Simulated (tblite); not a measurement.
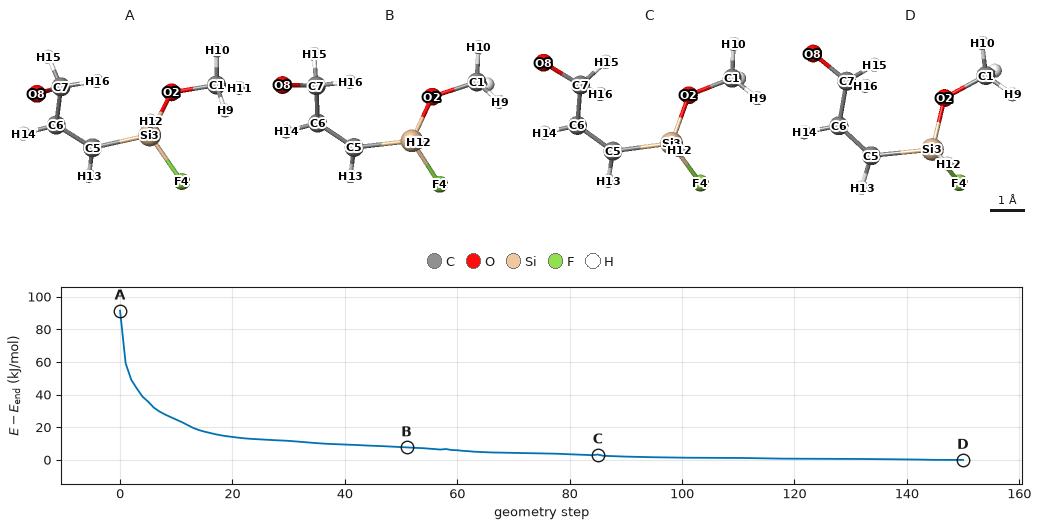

Frames of a relaxation of C4H8FO2Si (multiplicity 2), marked on the history of the run. The picture is a ball-and-stick view, seen at a tilt.

These are results of GFN2-xTB geometry optimisation, gas phase in tblite, not measurements. 

Q: What happens along the run?

A: After 150 geometry steps the energy has fallen by 91.5 kJ/mol. The largest move after the best rigid fit is that of O8, 1.74 Å. Largest moves by element: O 1.74 Å, H 1.42 Å, F 0.84 Å, C 0.46 Å, Si 0.44 Å. Among the contacts that change: O2–Si3 1.725 → 1.614 Å, C7–O8 1.395 → 1.305 Å, Si3–F4 1.685 → 1.614 Å, C1–H10 1.126 → 1.091 Å. Bond angles that change, for instance: C1–O2–Si3 107.3° → 131.4°, H15–C7–H16 107.7° → 98.3°, C6–C7–O8 112.1° → 118.8°. Among other motions, groups turn about C6–C7 by about 60°, Si3–C5 by about 50°, C1–O2 by about 20°. Cost: 0.94 s on 1 thread of Arm Neoverse V2, with other jobs on the host. From step 0 to 51: H12 moves most (0.73 Å), energy −83.8 kJ/mol. From step 51 to 85: H15 moves most (0.97 Å), energy −4.34 kJ/mol. From step 85 to 150: O and H atoms move most (0.52 Å), energy −3.32 kJ/mol.

```json
{"step": "0", "E − E(0), kJ/mol": "0.00"}
{"step": "1", "E − E(0), kJ/mol": "-32.32"}
{"step": "2", "E − E(0), kJ/mol": "-42.37"}
{"step": "3", "E − E(0), kJ/mol": "-47.79"}
{"step": "4", "E − E(0), kJ/mol": "-52.70"}
{"step": "5", "E − E(0), kJ/mol": "-55.77"}
{"step": "6", "E − E(0), kJ/mol": "-59.39"}
{"step": "7", "E − E(0), kJ/mol": "-61.79"}
{"step": "8", "E − E(0), kJ/mol": "-63.63"}
{"step": "9", "E − E(0), kJ/mol": "-65.23"}
{"step": "10", "E − E(0), kJ/mol": "-66.74"}
{"step": "17", "E − E(0), kJ/mol": "-75.76"}
{"step": "25", "E − E(0), kJ/mol": "-78.90"}
{"step": "32", "E − E(0), kJ/mol": "-80.41"}
{"step": "39", "E − E(0), kJ/mol": "-81.91"}
{"step": "47", "E − E(0), kJ/mol": "-83.07"}
{"step": "54", "E − E(0), kJ/mol": "-84.30"}
{"step": "62", "E − E(0), kJ/mol": "-86.12"}
{"step": "69", "E − E(0), kJ/mol": "-87.10"}
{"step": "76", "E − E(0), kJ/mol": "-87.56"}
{"step": "84", "E − E(0), kJ/mol": "-88.60"}
{"step": "91", "E − E(0), kJ/mol": "-89.53"}
{"step": "98", "E − E(0), kJ/mol": "-89.99"}
{"step": "106", "E − E(0), kJ/mol": "-90.18"}
{"step": "113", "E − E(0), kJ/mol": "-90.46"}
{"step": "121", "E − E(0), kJ/mol": "-90.75"}
{"step": "128", "E − E(0), kJ/mol": "-90.82"}
{"step": "135", "E − E(0), kJ/mol": "-91.02"}
{"step": "143", "E − E(0), kJ/mol": "-91.33"}
{"step": "150", "E − E(0), kJ/mol": "-91.49"}
```
